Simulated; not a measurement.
## Single-point calculation, with input and output: CaS

The run: single-point calculation of CaS (Pm-3m, 2 atoms in the cell). Method and program: DFT, PBE, dispersion d4, plane waves, PAW, no spin polarisation.

The structure was built on a prototype by a generator. The geometry comes from this level: r2SCAN. It belongs to a series of runs on one base structure; here: hamiltonian.dispersion = d4. Figures and captions count atoms from 1; the log counts them from 0 in places.

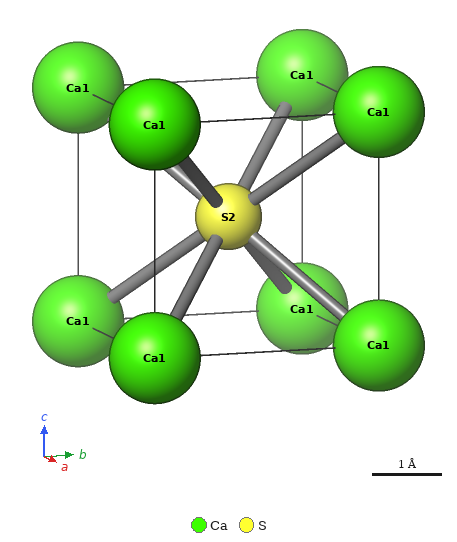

Fig. 1: The structure as given in the input (ball-and-stick view of the cell of the calculation, seen slightly off an axis; atoms are numbered from 1 in the order of the input). An atom can appear more than once, as a periodic image.

## The input
```yaml
crystal:
  lattice:
    - [3.4768654184, 0.0, 0.0]
    - [0.0, 3.4768654184, 0.0]
    - [0.0, 0.0, 3.4768654184]
  atoms:
    - { symbol: Ca, position: [0.0, 0.0, 0.0] }
    - { symbol: S, position: [0.5, 0.5, 0.5] }
kpoints:
  mp_grid: { grid: [6, 6, 6] }
hamiltonian:
  xc: pbe
  dispersion: d4
scf:
  occupations: { method: fixed }
  n_extra_bands: 4
output:
  forces: true
  stress: true
  eigenvalues: true
```

Launched with:
```bash
dft run input.yaml --threads 4 --pin off --max-ram 3686MiB --backend cpu --events-out ev --progress --plain --runs-dir out
```

## Output
```
scf.n_extra_bands = 4 over 8 filled bands (N_el = 16.0): the run solves 12 bands
Engine: dft, aarch64-unknown-linux-gnu
Pseudopotentials: kind: paw
Pseudopotential: Ca, paw, valence charge 10, recommended cutoff 420 eV (normal), Ca.paw
Pseudopotential: S, paw, valence charge 6, recommended cutoff 420 eV (normal), S.paw
Functional definition: PBE
  parameter kappa = 0.804
  parameter beta = 0.06672455060314922
  exchange = pbe_x(kappa = kappa, mu = beta*pi^2/3)
  correlation = pbe_c(beta = beta)
Crystal: 2 atoms, lattice volume = 42.030 Å³
Basis set: ecut = 420 eV, 799 PW (Γ), exchange–correlation on 48×48×48 points (8 copies of the dense FFT grid, shifted against one another)
Bands: 12, of which v1, the nominal top of the filled ones, is band 8 counted from 1 (7 counted from 0)
Symmetry: 48 space group operations
Space group: Pm-3m (ITA 221), of the structure as read, at distance tolerance 3.5e-5 Å
k-points: 20 of 216
Non-local potential: Ca, projectors of the file, l = 0: 3, l = 1: 2, l = 2: 2
Non-local potential: S, projectors of the file, l = 0: 2, l = 1: 2, l = 2: 2
PAW form: soft (Blöchl's): semilocal exchange-correlation on the pseudo side does not see the compensation charge
PAW one-centre angular grid: Ca, 110 points (default); XC on 64 Gauss nodes
PAW one-centre angular grid: S, 110 points (default); XC on 64 Gauss nodes
Initial density: superposition of atomic densities (neutral atoms: chi_scale 0, normalization atom), corrected by the library's trained network
Initial wavefunctions: pseudopotential atomic-orbital guess
Functional: x = pbe(κ = 0.804, μ = 0.2195149727645171), c = pbe(β = 0.06672455060314922)
SCF iter   1: F=—  HF=-2722.990806 eV  |F-HF|=—  |Δ(HF+E_count)|=         —  Δρ=1.10e-3  dr2=7.50e-4  ethr=1.77e-3  ⟨swp⟩=5.0  Hψ=1369  notcnv=0  defer=10
preconditioner: auto → none  [insulator: Δε(μ)=1.346 eV  Ē_g=8.659 eV  n_scr=6 (ndim 8)  ℏωp=16.2 eV  f_vac=0.000  ε∞_Penn≈4.5]
SCF iter   2: F=—  HF=-2722.990858 eV  |F-HF|=—  |Δ(HF+E_count)|=   5.19e-5  Δρ=8.43e-4  dr2=3.22e-4  ethr=4.69e-6  ⟨swp⟩=2.3  Hψ=592  notcnv=0  defer=37
SCF iter   3: F=—  HF=-2722.990819 eV  |F-HF|=—  |Δ(HF+E_count)|=   3.90e-5  Δρ=3.94e-4  dr2=3.00e-5  ethr=2.01e-6  ⟨swp⟩=2.0  Hψ=341  notcnv=0  defer=36
SCF iter   4: F=—  HF=-2722.990989 eV  |F-HF|=—  |Δ(HF+E_count)|=   1.71e-4  Δρ=9.96e-5  dr2=8.59e-6  ethr=1.88e-7  ⟨swp⟩=2.5  Hψ=399  notcnv=0  defer=17
SCF iter   5: F=—  HF=-2722.990987 eV  |F-HF|=—  |Δ(HF+E_count)|=   2.33e-6  Δρ=2.19e-5  dr2=3.99e-7  ethr=5.37e-8  ⟨swp⟩=2.0  Hψ=294  notcnv=0  defer=16
SCF iter   6: F=-2722.990987 eV  HF=-2722.990987 eV  |F-HF|=5.40e-9  |Δ(HF+E_count)|=   1.14e-7  Δρ=3.12e-6  dr2=7.33e-9  ethr=6.25e-10  ⟨swp⟩=6.6  Hψ=1422  notcnv=0
SCF 1 converged in 6 iterations: F = -2722.990987 eV  dr2 = 7.33e-9
  greatest PAW one-centre occupation: 0.995 electrons in one spin orbital (limit 2), on the Ca atom at site 0 (counted from 0), in its partial waves of l = 0
```

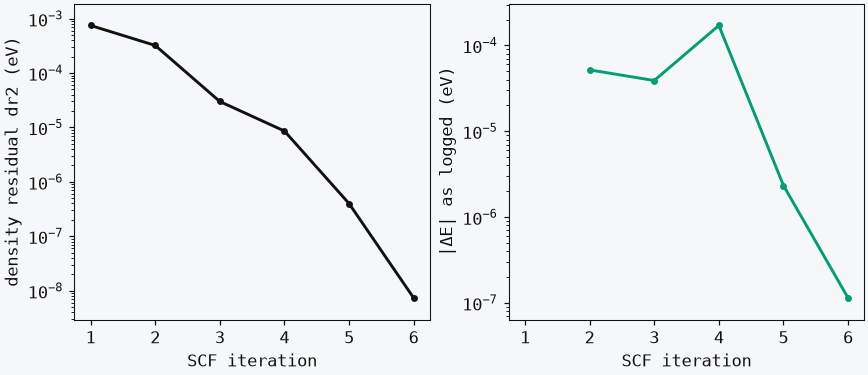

Fig. 2: Convergence of the self-consistent field: density residual dr2 and size of the energy change against the SCF iteration. The residual falls at every step.

```
SCF converged after 6 iterations
Free energy (F): -2722.990987 eV
Harris-Foulkes:  -2722.990987 eV  (|F-HF|=5.40e-9)
Internal energy: -2722.990987 eV  (E = F + TS)
E sigma→0 (E₀):  -2722.990987 eV
Fermi energy:    8.237443 eV
--- Per-component energies (eV) ---
  E_band       = -117.833298
  E_kinetic    = 386.580187
  E_local      = -749.765747  (includes V_loc(G=0)·N_el)
  E_nonlocal   = 91.726448
  E_hartree    = 242.017350
  E_xc         = -236.138077
  E_vxc        = -261.011309  (∫ρ·V_xc dr)
  E_paw        = -1458.596028  (= ΣΔE_a)
  E_vpaw       = -69.397791  (= ΣTr[D̂ρ^β])
  E_aug_tail   = -0.000004  (compensation charges beyond the density's cutoff)
  E_ewald      = -998.332835
  E_disp       = -0.482280  (pairwise vdW)
  E_smearing   = -0.000000  (= −TS)
  E_closure    = -0.000000  (closes the sum)
  Σ components = -2722.990987   (vs F -2722.990987, Δ=0.00e0)
--- Forces (eV/Å), atoms counted from 1 ---
  atom   1  Ca    -0.00000000     0.00000000     0.00000000
  atom   2  S      0.00000000    -0.00000000     0.00000000
  max |Σ_I F_I| component: 5.26e-31 eV/Å
--- Stress (GPa, compression-positive) ---
       -1.167083      -0.000000       0.000000
       -0.000000      -1.167083       0.000000
        0.000000       0.000000      -1.167083
  P = ⅓ Tr σ = -1.1671 GPa (-11.671 kbar)
--- Band table (eV; the first three rows and the last of 20) ---
  k-point 0: bands = ["-32.5436", "-13.4452", "-13.4452", "-13.4452", "-4.3391", "7.5003", "7.5003", "7.5003", "9.6790", "9.6790", "11.4786", "13.3495"]
  k-point 1: bands = ["-32.5381", "-13.5167", "-13.4387", "-13.4387", "-4.1443", "6.0366", "7.4454", "7.4454", "9.8908", "10.6080", "12.5696", "13.4321"]
  k-point 2: bands = ["-32.5271", "-13.6561", "-13.4256", "-13.4256", "-3.7081", "4.2667", "7.3304", "7.3304", "10.4126", "12.1920", "13.6079", "13.8529"]
  k-point 19: bands = ["-32.4804", "-13.6201", "-13.6201", "-13.6201", "-2.5159", "4.6333", "4.6333", "4.6333", "13.0573", "13.0573", "13.0573", "14.5542"]
```

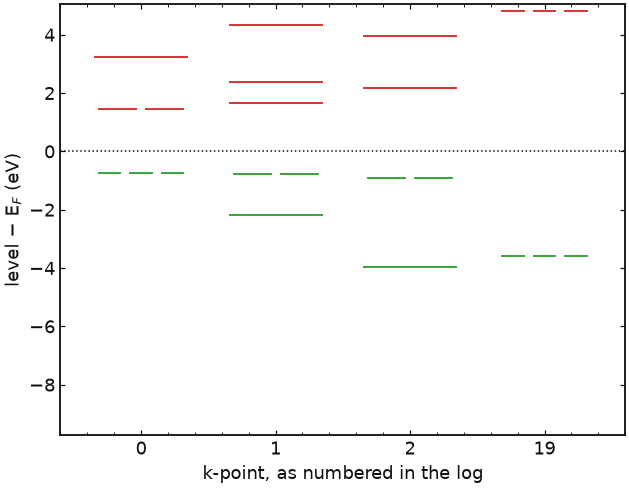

Fig. 3: Kohn–Sham levels near the Fermi level (dotted) at the few k-points that the log prints; levels within 0.02 eV of each other stand side by side. Among these points the highest filled and lowest empty levels are 2.18 eV apart; the gap on the full mesh, 1.33 eV, has an edge at a point that isn't printed.

## Key numbers

| quantity | value |
| --- | --- |
| outcome | converged |
| space group (tolerance 0.01 Å) | Pm-3m (221) |
| electrons treated | 16 |
| free energy | −2722.9910 eV |
| Fermi energy | 8.237 eV |
| gap on the k-point mesh | 1.33 eV |
| pressure | −1.17 GPa |
| largest force (length of the vector) | under 0.001 eV/Å |
| hardware | 4 threads of Arm Neoverse V1, 24 GiB of memory available, shared host |
| peak memory | 0.25 GiB |

Settings chosen away from the usual ones: hamiltonian.dispersion = d4.

Timing: the run behind this (2 atoms in its input) needed 0.35 s on 4 threads of Arm Neoverse V1. The machine was shared, and the program was a development build.
